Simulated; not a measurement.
## Electronic structure of AlN$_{2}$Si (doublet) in real space

The calculation's input:

```
crystal:
  periodic: [false, false, false]
  atoms:
    - {symbol: Al, position_ang: [1.440311, -0.444494, 0.550967]}
    - {symbol: N, position_ang: [-0.125106, 0.218548, -0.489376]}
    - {symbol: "N", position_ang: [-0.349333, 0.315388, 0.989367]}
    - {symbol: Si, position_ang: [-1.681592, 0.879478, -0.009128]}
basis:
  gaussian: {orbitals: def2-TZVPD}
magnetization: {spin_polarized: true, initial_magnetization: 1}
output: {forces: true, orbitals: {seedname: orbitals}}
hamiltonian: {xc: {name: PBE0}}
```

Run with:

```sh
dft run input.yaml --threads 1 --pin off --max-ram 2610MiB --events-out events.jsonl --progress --plain --runs-dir runs
```

Geometry: r2SCAN-D4/def2-SVP.

Theory: isolated molecule in a Gaussian basis; Kohn-Sham density functional theory, functional PBE0.

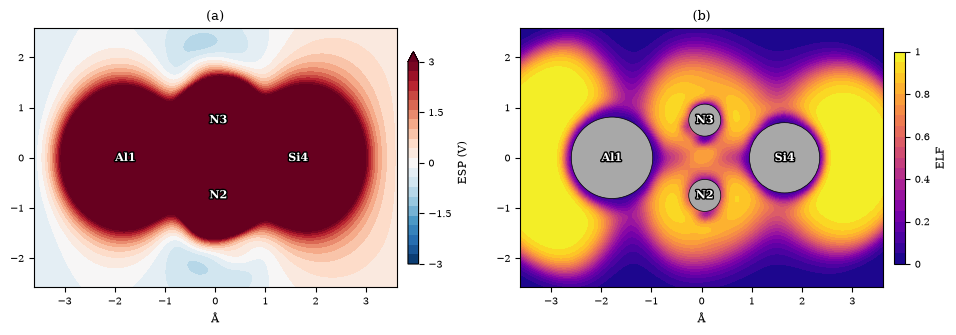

Figure 1. (a) electrostatic potential; (b) ELF on the molecular plane. Grey discs cover the atomic cores in the ELF map.

Read the bonding off the picture.

Answer.
- The section cuts through Al, N and Si sites.
- N–N (1.50 Å): the ELF peaks at about 0.75 between the atoms; a shared electron pair.
- Si–N (1.76 Å): the ELF peaks at about 0.85 between the atoms; a shared but strongly polarised pair.
- Al–N (1.99 Å): the ELF peaks at about 0.85 in the valence shell of N, 0.7 Å from its nucleus, and is about 0.45 at the midpoint.
- The ELF also peaks beside N2 and Si4, away from the bonds: non-bonding electrons, paired or unpaired.
- In this plane, outside the dense part of the molecule, the potential is most negative (−0.8 V) near N2 and N3.

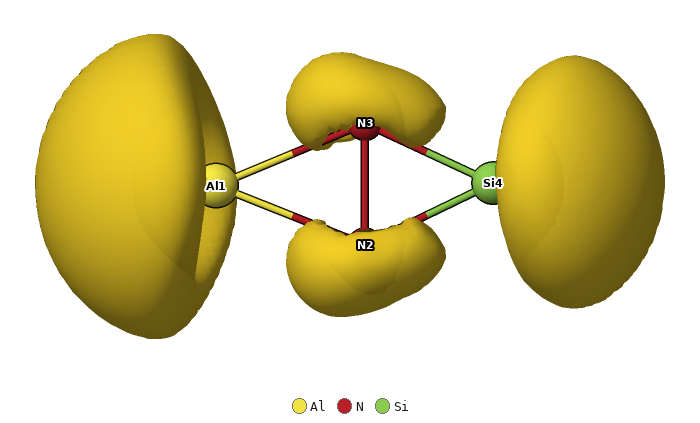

Figure 2. Isosurface of the ELF at 0.8 (yellow), seen across its widest extent. Core shells and regions of very low density are left out.

Identify the bonds, lone pairs and shells in this picture.

Answer. The ELF exceeds this value in one lobe on Al, pointing away from the bonds (non-bonding electrons), one lobe on Si, pointing away from the bonds (non-bonding electrons) and two regions wrapped around N (the valence shell of each).

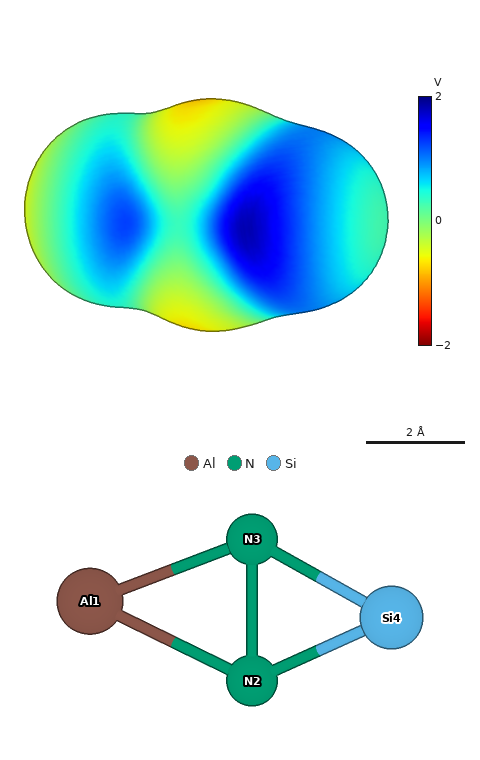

Figure 3. The electrostatic potential painted on the density surface at 0.002 e/bohr³, seen at a tilt; red is negative and blue positive. The bare structure is drawn below in the same view.

Where is the surface potential most negative and most positive?

Answer. The most negative region (about −0.7 V, or −16 kcal/mol for a unit charge) lies over N3, the most positive (about +1.8 V, or +42 kcal/mol for a unit charge) over Si4.

The run behind this (4 atoms in its input) needed 26 s of wall time on one thread of AMD EPYC (Zen 3). The host was shared, so the time is rough. The program was a development build.
